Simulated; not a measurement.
The input:

```
crystal:
  lattice:
    - [3.811414, 0.0, 0.0]
    - [-1.905707, 3.300783, 0.0]
    - [0.0, 0.0, 3.604174]
  atoms:
    - { symbol: Si, position: [0.3333, 0.6667, 0.5] }
    - { symbol: Si, position: [0.6666, 0.3333, 0.5] }
    - { symbol: Al, position: [0.0, 0.0, 0.0] }
  symmetry: { tolerance: 0.0003 }
kpoints:
  mp_grid: { grid: [10, 10, 9], shift: [0, 0, 0] }
  band_path:
    path:
      - [0.0, 0.0, 0.0]
      - [0.49999991, 1.3e-07, 0.0]
      - [0.33333327, 0.33333352, 0.0]
      - [0.0, 0.0, 0.0]
      - [0.0, 0.0, 0.5]
      - [0.49999991, 1.3e-07, 0.5]
      - [0.33333327, 0.33333352, 0.5]
      - [0.0, 0.0, 0.5]
    npoints: 7
magnetization:
  spin_polarized: false
scf:
  occupations: { method: fermi_dirac, width: 0.0111 }
  lower_state_search: "off"
  max_iter: 200
hamiltonian:
  pseudopotentials: { kind: paw }
  xc: pbe
basis:
  ecutwfc: 420
  fft_grid_basis: typed
output:
  forces: true
  stress: true
  eigenvalues: true
  bader: true
  populations: true
  elf: true
  write_potential: true
  volumetric_format: npy
  dos:
    e_range: [-12, 8]
    de: 0.05
    projected: { site_lists: { Al: [Al], Si: [Si] } }
checkpoint:
  read: saved_state
```

What will the band structure and density of states look like? The path is Γ–M–K–Γ–A–L–H–A.

A metal: 4 bands cross the Fermi level along this path. Bands cross the Fermi level on every line of the path. At M the nearest levels lie 0.59 eV below and 0.39 eV above the Fermi level. The density of states at the Fermi level is about 1.1 per eV and cell (mean within 0.25 eV), or 0.36 per atom.

The structure was built from a prototype or by substitution, so it need not be a known phase. The cell is at 16 GPa in this functional.

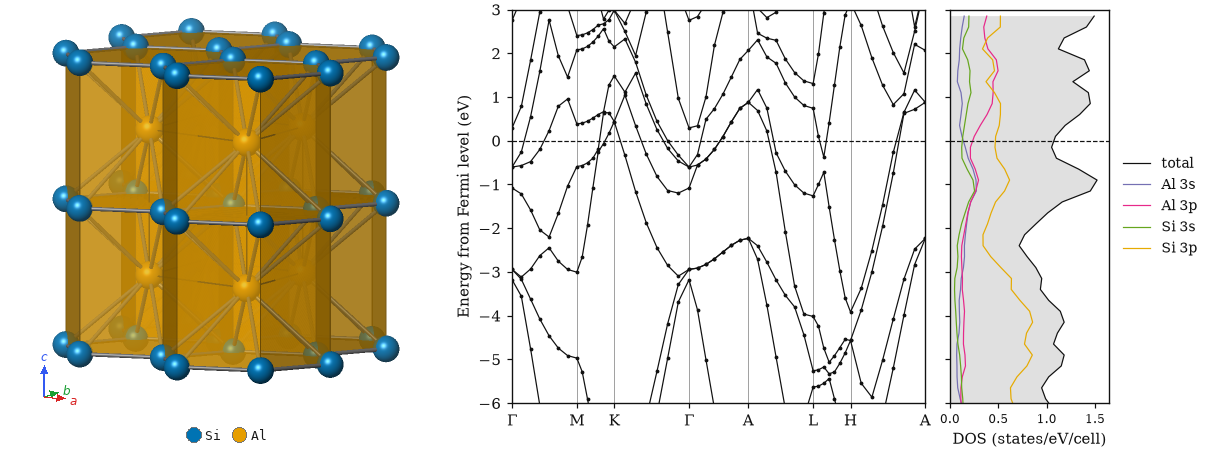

Band structure and density of states, beside the structure. Energies are counted from the Fermi level. The path runs straight from each named point to the next. The partial curves are projected on Löwdin-orthogonalised atomic shells.

The run behind this (3 atoms in its input) needed 23 s of wall time on one thread (processor not recorded). The program was a development build.
